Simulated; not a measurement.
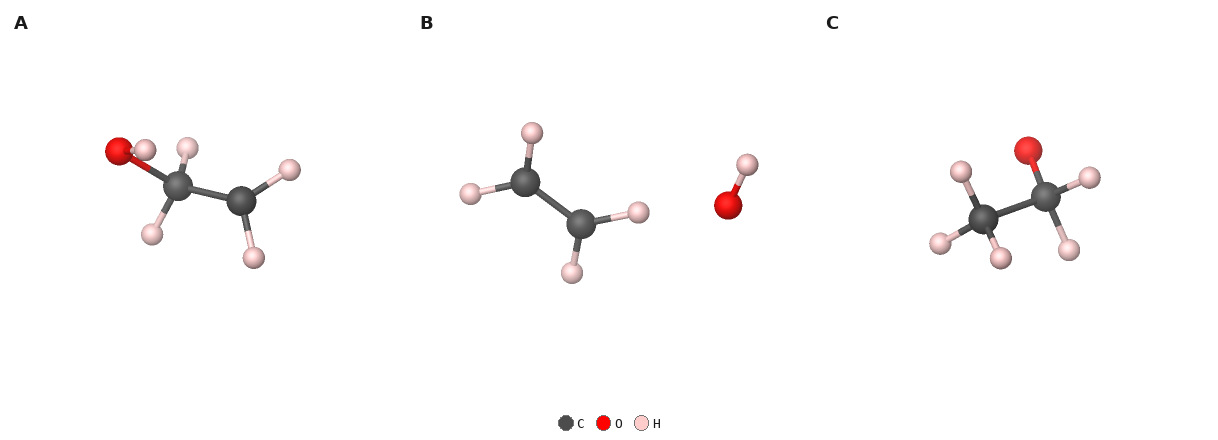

3 stationary structures of one formula. Charge −1, singlet. Geometries: PBE-D4/def2-SVPD. Electronic energies: PBE-D4/def2-SVPD, without zero-point energy. No frequency run is at hand to confirm each as a minimum. Each is one conformer, not always the lowest.

> Which is lowest in energy, and by how much?

C is lowest (Cs); B lies 19.3 kcal/mol above it, A lies 25.4 kcal/mol above it (Cs).

Cost: 3 timed runs behind this (inputs of 8 atoms) took 11 to 44 s of wall time each, on 2 threads of Arm Neoverse V1. The hosts were shared, and the program was a development build.
